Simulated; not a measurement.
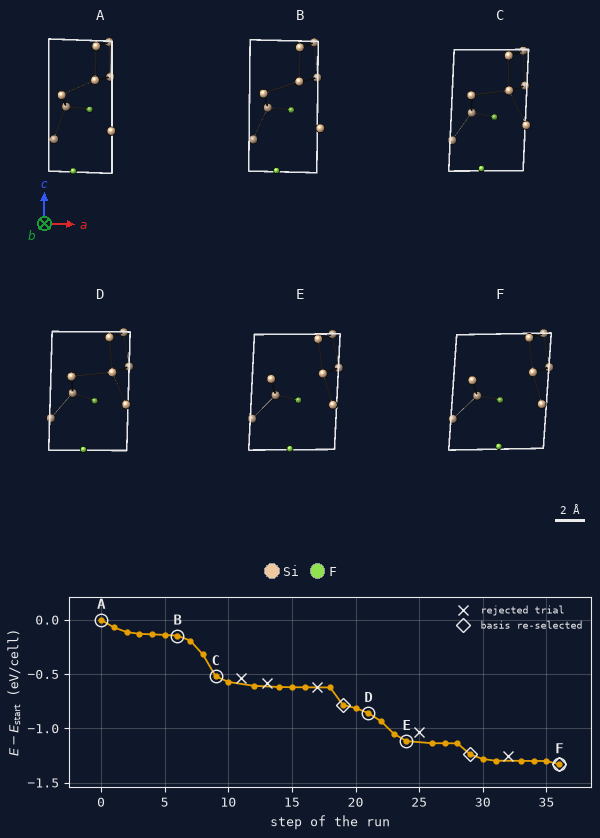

Frames of a relaxation of a crystal of Si4F (a generated structure, set up in Pm) (coarse preliminary run), marked on the history of the run. Style: ball-and-stick. Shown: the cell of the calculation, along the b axis.

All numbers below come from DFT PBE, scalar-relativistic, plane waves, PAW. Settings: plane-wave cutoff 420 eV; k-point mesh 4 × 4 × 2; occupations gaussian; smearing width 0.1 eV; no spin polarisation; cell and atoms relaxed; force threshold 0.04 eV/Å; at most 70 steps.

### What happens along the run?

An F atom moves most relative to the cell: 1.03 Å along [−3 0 −1]. Largest moves by element: F 1.03 Å, Si 0.73 Å. The drawn cell changes as follows: a 4.400 → 6.573 Å (+49.4 %), b 4.564 → 4.406 Å (−3.5 %), c 9.180 → 8.030 Å (−12.5 %), β 92.1° → 85.0°; the volume changes by +25.7 %. Among the contacts that change: Si–Si 2.539 → 4.245 Å, Si–Si 3.711 → 2.288 Å, Si–Si 2.878 → 2.644 Å, Si–Si 2.591 → 2.428 Å. Bond angles that change, for instance: Si–Si–Si 97.9° → 55.7°, Si–Si–Si 129.1° → 93.3°, Si–Si–F 103.3° → 126.0°. The space group stays Pm (No. 6). The energy falls by 1.331 eV per cell of the calculation in 28 accepted moves (36 points after the start). Largest force component: 0.52 eV/Å at the start, 0.018 eV/Å at the end. The pressure goes from 0.58 to 0.11 GPa. The line search rejected the trial steps at points 11, 13, 17, 25, 32 of the run, counted from 0. At 3 points the geometry stayed and the basis and grid were re-selected for the new cell (energy shift of 0.161 eV per cell of the calculation at most each time). The run took 3.1 min on 1 thread of Intel(R) Xeon(R) 6975P-C (Granite Rapids) (shared host), peak memory 0.49 GiB. Energy changes below include the shifts from bases selected anew. From step 0 to 6: a Si atom moves most (0.30 Å), volume +3.9 %, energy −0.145 eV per cell of the calculation. From step 6 to 9: a Si atom moves most (0.38 Å), volume +0.3 %, energy −0.374 eV per cell of the calculation. From step 9 to 21: a Si atom moves most (0.23 Å), volume +2.6 %, energy −0.339 eV per cell of the calculation. From step 21 to 24: a Si atom moves most (0.27 Å), volume +7.0 %, energy −0.258 eV per cell of the calculation. From step 24 to 36: an F atom moves most (0.35 Å), volume +9.9 %, energy −0.214 eV per cell of the calculation.
